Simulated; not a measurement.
**A two-dimensional sheet of Te₂Mo of the 1H type: a line through an energy map**

Aim: follow the energy of a two-dimensional sheet of Te₂Mo of the 1H type (3 atoms in the cell) along one coordinate, thickness: height of Te2 above Te3, all heights scaled alike, with the other held at lattice constant a of the sheet (both vectors scaled alike) = 3.645 Å.

Method: DFT PBE+D3(BJ), scalar-relativistic, plane waves, PAW.

17 further runs of the same task are left out: 17 set aside as unsound or not needed. Runs told in other sessions of the task aren't counted.

## 1. The system as given

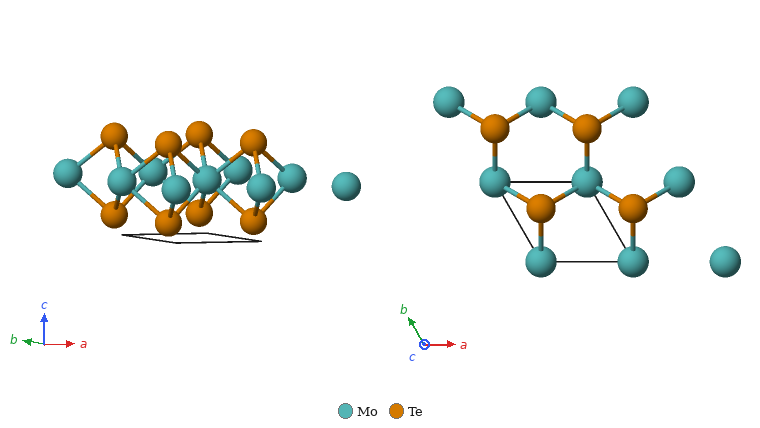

The starting structure, seen from the side (left, normal up) and from above (right) (molybdenum teal, tellurium orange; 2×2 surface cells, with atoms on the cell's edges repeated; the outline under the slab is one cell, and the vacuum is left out).

As a file:

```
CELL_PARAMETERS angstrom
3.64500 0.00000 0.00000
-1.82250 3.15666 0.00000
0.00000 0.00000 32.00000
ATOMIC_POSITIONS crystal
Mo 0.00000 0.00000 0.50000
Te 0.33333 0.66667 0.55234
Te 0.33333 0.66667 0.44766
```

This is the geometry of the first run shown, built on a cell relaxed beforehand with the same method.

## 2. Plan of the line

Atoms count from 1 in the order of the input.

The lattice constant and the thickness of a sheet are varied, nothing relaxed.

First coordinate, lattice constant a of the sheet (both vectors scaled alike): 7 values from 3.294 to 3.715 Å. Second coordinate, thickness: height of Te2 above Te3, all heights scaled alike: 7 values from 3.350 to 3.917 Å.

Nothing else is relaxed. Points are written as (first, second).

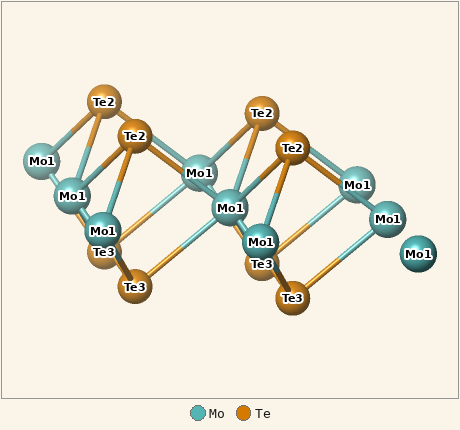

The geometry at (3.645 Å, 3.350 Å).

## 3. The run at (3.645 Å, 3.350 Å)

Along c the cell is not periodic, so the sheet has no images above or below.

Contents of input.yaml:

```yaml
crystal:
  lattice:
    - [3.645, 0.0, 0.0]
    - [-1.8225, 3.1566625968, 0.0]
    - [0.0, 0.0, 32.0]
  atoms:
    - { symbol: Mo, position: [0.0, 0.0, 0.5] }
    - { symbol: Te, position: [0.3333333333, 0.6666666667, 0.55234375] }
    - { symbol: Te, position: [0.3333333333, 0.6666666667, 0.44765625] }
  periodic: [true, true, false]
basis:
  ecutwfc: 420
kpoints:
  mp_grid: { grid: [9, 9, 1] }
hamiltonian:
  xc: pbe
  pseudopotentials: { kind: paw, paw: { folder: soft_1 } }
  dispersion: d3bj
scf:
  occupations: { method: gaussian, width: 0.02 }
output:
  forces: true
  stress: true
  eigenvalues: true
```

Launch:

```bash
$ dft run input.yaml --threads 1 --pin off --max-ram 3072MiB --backend cpu --events-out ev --progress --plain --runs-dir out
```

Standard output, shortened:

```text
Warning: RAYON_NUM_THREADS=1 ignored (pool sized by the plan → 1); use --threads N
[...]
Pseudopotentials: kind: paw
Pseudopotential: Mo, paw, valence charge 14, recommended cutoff 420 eV (normal), <dir>
Pseudopotential: Te, paw, valence charge 16, recommended cutoff 420 eV (normal), <dir>
Functional definition: PBE
[...]
Crystal: 3 atoms, lattice volume = 368.193 Å³
Basis set: ecut = 420 eV, 7115 PW (Γ), exchange–correlation on 50×50×432 points (8 copies of the dense FFT grid, shifted against one another)
Bands: 28, of which v1, the nominal top of the filled ones, is band 23 counted from 1 (22 counted from 0)
Symmetry: 12 space group operations
Space group: P-6m2 (ITA 187), of the structure as read, at distance tolerance 7.2e-5 Å
[...]
SCF iter   8: F=-18917.912040 eV  HF=-18917.912040 eV  |F-HF|=3.74e-8  |Δ(HF+E_count)|=   5.62e-7  Δρ=3.66e-6  dr2=5.83e-8  ethr=2.17e-10  ⟨swp⟩=21.0  Hψ=2305  notcnv=0
[...]
SCF converged after 8 iterations
Free energy (F): -18917.912040 eV
[...]
E sigma→0 (E₀):  -18917.912040 eV
Fermi energy:    -4.776866 eV
[...]
--- Forces (eV/Å), atoms counted from 1 ---
  atom   1  Mo     0.00000000    -0.00000000     0.00000000
  atom   2  Te     0.00000000     0.00000000     1.40211265
  atom   3  Te     0.00000000     0.00000000    -1.40211265
[...]
--- 2D stress c σ (N/m, compression-positive) ---
       -1.296547      -0.000000       0.000000
       -0.000000      -1.296547       0.000000
        0.000000       0.000000       0.000000
  P = ½ c Tr σ = -1.2965 N/m
--- Band table (eV; the first three rows and the last of 12) ---
[...]
```

Run time: 11 s. Hardware: 1 thread of Arm Neoverse V2, shared host; peak memory 0.48 GiB.

Read from this run: gap on the mesh 0.62 eV (a mesh can miss band crossings, so it may be none).

## 4. Point (3.645 Å, 3.444 Å)

Edit input.yaml of step 3 so:

```diff
@@ -7,4 +7,4 @@
     - { symbol: Mo, position: [0.0, 0.0, 0.5] }
-    - { symbol: Te, position: [0.3333333333, 0.6666666667, 0.55234375] }
-    - { symbol: Te, position: [0.3333333333, 0.6666666667, 0.44765625] }
+    - { symbol: Te, position: [0.3333333333, 0.6666666667, 0.5538125] }
+    - { symbol: Te, position: [0.3333333333, 0.6666666667, 0.4461875] }
   periodic: [true, true, false]
```

Launch:

```bash
$ dft run input.yaml --threads 1 --pin off --max-ram 3072MiB --backend cpu --events-out ev --progress --plain --runs-dir out
```

Standard output:

```text
[... 33 lines left out ...]
SCF 1 converged in 8 iterations: F = -18918.007184 eV  dr2 = 9.84e-8
SCF converged after 8 iterations
Free energy (F): -18918.007184 eV
Harris-Foulkes:  -18918.007184 eV  (|F-HF|=2.07e-9)
Internal energy: -18918.007184 eV  (E = F + TS)
E sigma→0 (E₀):  -18918.007184 eV
Fermi energy:    -4.699650 eV
--- Per-component energies (eV) ---
  E_band       = -1366.155099
  E_kinetic    = 766.596199
  E_local      = -107962.502852  (includes V_loc(G=0)·N_el)
  E_nonlocal   = 282.698415
  E_hartree    = 53462.138887
  E_xc         = -420.212059
  E_vxc        = -422.363998  (∫ρ·V_xc dr)
  E_paw        = -12556.421928  (= ΣΔE_a)
  E_vpaw       = -954.882483  (= ΣTr[D̂ρ^β])
  E_aug_tail   = 0.000226  (compensation charges beyond the density's cutoff)
  E_ewald      = 47510.829473
  E_disp       = -1.133545  (pairwise vdW)
  E_smearing   = -0.000000  (= −TS)
  E_closure    = 0.000000  (closes the sum)
  Σ components = -18918.007184   (vs F -18918.007184, Δ=0.00e0)
--- Forces (eV/Å), atoms counted from 1 ---
  atom   1  Mo    -0.00000000    -0.00000000     0.00000000
  atom   2  Te     0.00000000     0.00000000     0.63815788
  atom   3  Te     0.00000000     0.00000000    -0.63815788
  max |Σ_I F_I| component: 4.39e-17 eV/Å
--- 2D stress c σ (N/m, compression-positive) ---
       -2.617767       0.000000       0.000000
        0.000000      -2.617767       0.000000
        0.000000       0.000000       0.000000
  P = ½ c Tr σ = -2.6178 N/m
--- Band table (eV; the first three rows and the last of 12) ---
  k-point 0: bands = ["-65.7324", "-41.4820", "-41.4820", "-41.4658", "-41.4658", "-41.4145", "-41.4145", "-41.4009", "-41.4009", "-41.3890", "-41.3745", "-39.8263", "-39.7843", "-39.7843", "-17.4524", "-16.3058", "-9.8315", "-7.0103", "-7.0103", "-6.2507", "-6.1399", "-6.1399", "-5.1313", "-2.1639", "-2.1639", "-1.8139", "-1.8139", "-0.6812"]
  k-point 1: bands = ["-65.7318", "-41.4801", "-41.4799", "-41.4678", "-41.4642", "-41.4155", "-41.4147", "-41.4035", "-41.4010", "-41.3883", "-41.3735", "-39.8194", "-39.7971", "-39.7863", "-17.3027", "-16.2105", "-9.6713", "-7.3457", "-6.8842", "-6.8473", "-6.3430", "-5.7123", "-5.2051", "-2.6642", "-2.5254", "-2.1409", "-1.9939", "-0.4106"]
  k-point 2: bands = ["-65.7301", "-41.4753", "-41.4746", "-41.4735", "-41.4601", "-41.4179", "-41.4150", "-41.4094", "-41.4014", "-41.3866", "-41.3710", "-39.8296", "-39.8021", "-39.7916", "-16.8859", "-15.9464", "-9.2880", "-8.1262", "-7.6064", "-6.7802", "-6.5395", "-5.7782", "-5.5367", "-3.2772", "-2.8799", "-2.8080", "-1.6664", "0.0652"]
  k-point 11: bands = ["-65.7262", "-41.4839", "-41.4663", "-41.4576", "-41.4573", "-41.4330", "-41.4164", "-41.4064", "-41.4046", "-41.3846", "-41.3655", "-39.8800", "-39.8318", "-39.7610", "-15.5408", "-15.1029", "-9.3605", "-9.1962", "-8.6902", "-8.0143", "-7.6807", "-6.4927", "-5.1180", "-4.2813", "-2.8295", "-2.6607", "-1.0960", "-0.0087"]
```

Wall time 12 s (1 thread of Arm Neoverse V2, shared host); peak memory 0.48 GiB.

This gives gap on the mesh 0.84 eV; ionisation potential 5.12 eV; electron affinity 4.28 eV.

## 5. Point (3.645 Å, 3.539 Å)

Edit input.yaml of step 4 so:

```diff
@@ -7,4 +7,4 @@
     - { symbol: Mo, position: [0.0, 0.0, 0.5] }
-    - { symbol: Te, position: [0.3333333333, 0.6666666667, 0.5538125] }
-    - { symbol: Te, position: [0.3333333333, 0.6666666667, 0.4461875] }
+    - { symbol: Te, position: [0.3333333333, 0.6666666667, 0.555296875] }
+    - { symbol: Te, position: [0.3333333333, 0.6666666667, 0.444703125] }
   periodic: [true, true, false]
```

Launch:

```bash
$ dft run input.yaml --threads 1 --pin off --max-ram 3072MiB --backend cpu --events-out ev --progress --plain --runs-dir out
```

Standard output:

```text
[... 34 lines left out ...]
SCF 1 converged in 9 iterations: F = -18918.034807 eV  dr2 = 2.94e-8
SCF converged after 9 iterations
Free energy (F): -18918.034807 eV
Harris-Foulkes:  -18918.034807 eV  (|F-HF|=2.37e-8)
Internal energy: -18918.034807 eV  (E = F + TS)
E sigma→0 (E₀):  -18918.034807 eV
Fermi energy:    -4.560568 eV
--- Per-component energies (eV) ---
  E_band       = -1362.693006
  E_kinetic    = 764.521669
  E_local      = -107272.133174  (includes V_loc(G=0)·N_el)
  E_nonlocal   = 282.256135
  E_hartree    = 53119.079015
  E_xc         = -419.494763
  E_vxc        = -421.389789  (∫ρ·V_xc dr)
  E_paw        = -12555.952874  (= ΣΔE_a)
  E_vpaw       = -954.116485  (= ΣTr[D̂ρ^β])
  E_aug_tail   = 0.000221  (compensation charges beyond the density's cutoff)
  E_ewald      = 47164.810462
  E_disp       = -1.121498  (pairwise vdW)
  E_smearing   = -0.000000  (= −TS)
  E_closure    = -0.000000  (closes the sum)
  Σ components = -18918.034807   (vs F -18918.034807, Δ=0.00e0)
--- Forces (eV/Å), atoms counted from 1 ---
  atom   1  Mo     0.00000000    -0.00000000     0.00000000
  atom   2  Te    -0.00000000     0.00000000    -0.04195069
  atom   3  Te    -0.00000000     0.00000000     0.04195069
  max |Σ_I F_I| component: 9.25e-18 eV/Å
--- 2D stress c σ (N/m, compression-positive) ---
       -3.781279      -0.000000       0.000000
        0.000000      -3.781279       0.000000
        0.000000       0.000000       0.000000
  P = ½ c Tr σ = -3.7813 N/m
--- Band table (eV; the first three rows and the last of 12) ---
  k-point 0: bands = ["-65.7041", "-41.4221", "-41.4221", "-41.4106", "-41.4106", "-41.3577", "-41.3577", "-41.3464", "-41.3464", "-41.3330", "-41.3223", "-39.7958", "-39.7392", "-39.7392", "-17.2777", "-16.2744", "-9.6906", "-6.7591", "-6.7591", "-6.3391", "-5.9685", "-5.9685", "-5.1709", "-2.1519", "-2.1519", "-1.8612", "-1.8612", "-0.7051"]
  k-point 1: bands = ["-65.7035", "-41.4208", "-41.4201", "-41.4121", "-41.4090", "-41.3585", "-41.3578", "-41.3489", "-41.3466", "-41.3323", "-41.3214", "-39.7896", "-39.7511", "-39.7412", "-17.1291", "-16.1752", "-9.5269", "-7.1035", "-6.7861", "-6.6365", "-6.1695", "-5.6992", "-5.2282", "-2.6649", "-2.5739", "-2.1731", "-1.9992", "-0.4318"]
  k-point 2: bands = ["-65.7019", "-41.4173", "-41.4166", "-41.4150", "-41.4049", "-41.3608", "-41.3582", "-41.3545", "-41.3470", "-41.3307", "-41.3191", "-39.7811", "-39.7743", "-39.7464", "-16.7140", "-15.9000", "-9.1231", "-7.9329", "-7.5033", "-6.6025", "-6.3039", "-5.8297", "-5.5091", "-3.3206", "-2.9016", "-2.8080", "-1.7121", "0.0507"]
  k-point 11: bands = ["-65.6980", "-41.4234", "-41.4075", "-41.4026", "-41.4022", "-41.3741", "-41.3618", "-41.3511", "-41.3501", "-41.3284", "-41.3139", "-39.8252", "-39.7865", "-39.7378", "-15.3614", "-15.0174", "-9.2028", "-9.0803", "-8.5465", "-7.8801", "-7.6505", "-6.5148", "-5.0036", "-4.1175", "-2.9191", "-2.6361", "-1.1674", "0.0196"]
```

Wall time 12 s (1 thread of Arm Neoverse V2, shared host); peak memory 0.48 GiB.

Read from this run: gap on the mesh 0.89 eV; ionisation potential 5.00 eV; electron affinity 4.12 eV.

[end of part 1 of 3]
